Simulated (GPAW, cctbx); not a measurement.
# How far are the atoms of (LiCl)3(MgS)3 from free atoms?

Question: by how much does bonding change the X-ray structure factors of (LiCl)3(MgS)3, and what does a routine refinement make of it?

The cell is a (LiCl)3(MgS)3 superlattice along [001] of the rock-salt type, started at the mean lattice constant and relaxed freely, with no substrate. All numbers below are calculated.

### 1. Find the equilibrium geometry

The density hangs on the geometry, so cell and atoms are relaxed first, with the symmetry held. The cutoff is set higher than for the density because stress converges slowly with plane waves.

Settings: GPAW 26.7.0, PBE, 670 eV, 6×6×2 k-points (along the axes of the calculation cell), Fermi–Dirac width 0.05 eV, BFGS to 0.03 eV/Å.

```text
cell
1.0
     3.669884194    0.000000000    0.000000000
     0.000000000    3.669884194    0.000000000
     0.000000000    0.000000000   15.570000000
Li Cl Mg S
3 3 3 3
Direct
0.000000000 0.000000000 0.833333333
0.500000000 0.500000000 0.000000000
0.000000000 0.000000000 0.166666667
0.500000000 0.500000000 0.833333333
0.000000000 0.000000000 0.000000000
0.500000000 0.500000000 0.166666667
0.500000000 0.500000000 0.333333333
0.000000000 0.000000000 0.500000000
0.500000000 0.500000000 0.666666667
0.000000000 0.000000000 0.333333333
0.500000000 0.500000000 0.500000000
0.000000000 0.000000000 0.666666667
```

```console
$ OMP_NUM_THREADS=1 mpirun -n 4 gpaw python run.py > gpaw.log
```

```text
BFGS:    0      -47.670401        0.322673
BFGS:    1      -47.679239        0.277101
BFGS:    2      -47.706113        0.056084
BFGS:    3      -47.706329        0.045988
BFGS:    4      -47.707269        0.040756
BFGS:    5      -47.707682        0.024458
cell  3.6718 3.6718 15.5921  90.00 90.00 90.00
volume 210.214 A^3, largest force 0.024 eV/A, largest stress 0.22 GPa
```

After 5 steps the volume has changed by +0.2 % and the energy by -0.037 eV; the largest stress left is 0.22 GPa. It took 3.2 min on 4 cores of Arm Neoverse V2 (shared host), peak memory 1.5 GiB.

Relaxed structure: P4/mmm (no. 123), a = 3.6718 Å, b = 3.6718 Å, c = 15.5921 Å, α = 90.00°, β = 90.00°, γ = 90.00°.

```
atom  mult.    x    y       z
 Cl1      2  1/2  1/2  0.8363
 Cl2      1    0    0       0
  S1      2    0    0  0.3312
  S2      1  1/2  1/2     1/2
 Mg1      2  1/2  1/2  0.3351
 Mg2      1    0    0     1/2
 Li1      2    0    0  0.8316
 Li2      1  1/2  1/2       0
```

### 2. The all-electron density

X-rays see the whole electron density, so the PAW density is rebuilt with its core regions. Subtracting spherical free atoms from the same code cancels the cores and leaves the deformation density Δρ, the part due to bonding.

Settings: PBE, 550 eV, 7×7×2 k-points (along the axes of the calculation cell), Fermi–Dirac width 0.05 eV; primitive cell of 12 atoms.

```console
$ OMP_NUM_THREADS=1 mpirun -n 4 gpaw python run.py > gpaw.log
```

```text
|iter:   1|       0s |  -48.800471 | +0.23 |       |
|iter:   2|       2s |  -48.565049 | -1.22 | -1.16 |
|iter:   3|       3s |  -47.653306 | -0.71 | -1.21 |
...
|iter:   9|      14s |  -47.675257c| -6.28 | -3.91 |
|iter:  10|      16s |  -47.675257c| -7.21 | -4.71c|
|iter:  11|      17s |  -47.675257c| -7.76c| -5.21c|
```

```text
grid (40, 40, 180)  electrons 144.000  moved by bonding 2.035 e
deformation density beyond 0.5 A of the nuclei: max 0.081, min -0.061 e/A^3
atom        x       y       z   Voronoi charge  moment
Cl1    0.5000  0.5000  0.8363     -0.151       0.00
Cl2    0.0000  0.0000  0.0000     -0.173       0.00
Cl3    0.5000  0.5000  0.1637     -0.151       0.00
S 4    0.0000  0.0000  0.3312     -0.385       0.00
S 5    0.5000  0.5000  0.5000     -0.366       0.00
S 6    0.0000  0.0000  0.6688     -0.385       0.00
Mg7    0.5000  0.5000  0.3351      0.404       0.00
Mg8    0.0000  0.0000  0.5000      0.370       0.00
Mg9    0.5000  0.5000  0.6649      0.404       0.00
Li10   0.0000  0.0000  0.8316      0.136       0.00
Li11   0.5000  0.5000  0.0000      0.160       0.00
Li12   0.0000  0.0000  0.1684      0.136       0.00
mean inner potential of superposed free atoms 12.592 V
total magnetic moment 0.000 muB
```

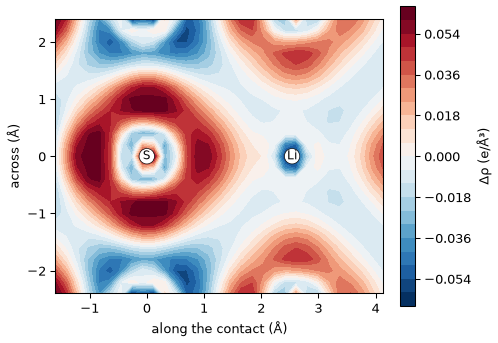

Deformation density in a plane through the shortest contact of the S atom at the origin; red gains electrons, blue loses them.

S gains most (-0.38 e) and Mg loses most (+0.39 e), in averages over each element's sites, which isn't the order of electronegativity: valence and coordination count too, and Voronoi cells cut space at the midplane whatever the atoms' sizes. Such charges fall far short of formal ones, since overlapping free atoms already put density on their neighbours. Along the shortest contact from the S atom at the map's origin, S–Li at 2.54 Å, Δρ is +0.04 e/Å³ at the midpoint and highest, +0.06, 0.95 Å from S (points within 0.5 Å of a nucleus left out): little piles up between the atoms. At the midpoints of other shortest contacts it is +0.02 (Cl–Li, 2.55 Å), +0.04 (S–Mg, 2.57 Å) and +0.01 (Cl–Mg, 2.67 Å) e/Å³. Point values carry grid noise of about 0.01 e/Å³. The run needed 11 iterations, 26 s.

### 3. From the density to structure factors

The Fourier components of Δρ, added to those of the free atoms, give the static X-ray structure factors; the Mott–Bethe relation turns them into the Fourier components V of the potential that fast electrons feel.

```text
static structure factors of the conventional cell: F in electrons, V (Mott-Bethe) in volts
   h  k  l      d  |F| table  |F| free   |F| DFT   change   |V| free  |V| DFT  change %
   0  0  1 15.5921    15.183    15.208    15.182   -0.026     0.846    0.986     16.5
   0  0  2  7.7961     0.700     0.701     0.704    0.002     0.033    0.030     -9.1
   0  0  3  5.1974     7.266     7.311     7.302   -0.009     0.417    0.422      1.3
   0  0  4  3.8980     1.160     1.162     1.152   -0.010     0.054    0.058      6.1
   1  0  0  3.6718     8.813     8.837     8.516   -0.321     0.342    0.436     27.6
   1  0  1  3.5740     0.011     0.011     0.010   -0.000     0.002    0.002        -
   1  0  2  3.3218    15.322    15.351    14.903   -0.448     0.541    0.648     19.9
   0  0  5  3.1184    15.458    15.504    15.441   -0.063     0.782    0.795      1.7
   1  0  3  2.9989    42.064    42.128    43.318    1.190     2.316    2.082    -10.1
   1  0  4  2.6728    19.559    19.555    19.430   -0.125     0.809    0.829      2.4
   0  0  6  2.5987   102.160   102.230   102.807    0.576     6.095    6.010     -1.4
   1  1  0  2.5964   102.390   102.460   103.011    0.551     6.106    6.025     -1.3
   1  1  1  2.5611    11.853    11.854    11.805   -0.049     0.502    0.509      1.4
   1  1  2  2.4633     0.541     0.541     0.566    0.025     0.024    0.021    -13.5
```

The largest X-ray change is +1.19 e on 103, 2.8 % of |F|. For electrons V goes as (Z − F)/g², so a change of F counts against Z − F, which is small at low angle and wherever the atoms' terms cancel: |V| of 100 moves by +27.6 % (0.34 to 0.44 V) against -3.6 % in |F|. The last three rows still change by up to 0.55 e; the table stops while the angles are still low. The tabulated Hartree–Fock atoms differ from the free DFT atoms by up to 0.07 e, so the choice of reference atom matters too.

### 4. Refining ordinary atoms against data with bonding

Routine crystallography fits spherical atoms. To see the bias, intensities are simulated from tabulated atoms plus the DFT change ΔF, so that bonding alone can misfit (9704 reflections of the full sphere, merged to the counts below, to 0.45 Å, 1.5 % proportional noise plus counting noise, assumed isotropic U as listed, Δρ smeared by the mean U) and refined with cctbx over different ranges.

| range | data | R1 | GooF | U Cl1 (true 0.0121) | U Cl2 (true 0.0121) | U S1 (true 0.0123) | U S2 (true 0.0123) | largest shift (Å) | Δρ max, min (e/Å³) |
| --- | --- | --- | --- | --- | --- | --- | --- | --- | --- |
| all data | 825 | 0.0109 | 1.04 | 0.0120 | 0.0121 | 0.0122 | 0.0123 | 0.0012 | 0.34, -0.31 |
| low resolution, d > 0.84 | 161 | 0.0087 | 1.50 | 0.0120 | 0.0122 | 0.0122 | 0.0123 | 0.0008 | 0.13, -0.08 |
| high order, d < 0.75 | 617 | 0.0135 | 0.90 | 0.0121 | 0.0121 | 0.0123 | 0.0123 | 0.0009 | 0.24, -0.29 |
| occupancies free, d > 0.7 | 256 | 0.0084 | 1.31 | 0.0120 | 0.0120 | 0.0121 | 0.0123 | 0.0012 | 0.14, -0.09 |

With all data GooF is 1.04, diluted by the many high-angle data; the misfit shows at low resolution; the top residual peak lies 0.84 Å from Cl and 1.71 Å from Li. No U is off by more than 3 s.u. at low resolution. With Cl1 held at 1 and the scale free, the other occupancies refine to Cl2 0.998(0.006), S1 0.999(0.002), S2 1.001(0.007) and Mg1 1.001(0.005), within three s.u. of full.

### 5. Answer

Bonding moves 2.04 e in the primitive cell of (LiCl)3(MgS)3 and changes the structure factors of the conventional cell in the table above by at most 1.19 e (103, 2.8 %), and among reflections above 2 % of the strongest by up to 3.6 % (100). The shortest bond, S–Li, has Δρ = +0.04 e/Å³ at its midpoint. With all data GooF is 1.04, diluted by the many high-angle data. Limits: static density, frozen cores, no spin–orbit coupling.

[Outputs are excerpts: Python notices, other lines and further rows are left out; steps that failed or that the build refused (PBEsol, TPSS) are not shown.]

[Logs are printed without paths, hosts, clocks, repeated set-up lines and the standing remarks that a program may print on its own settings, such as how far it seeks lower states.]
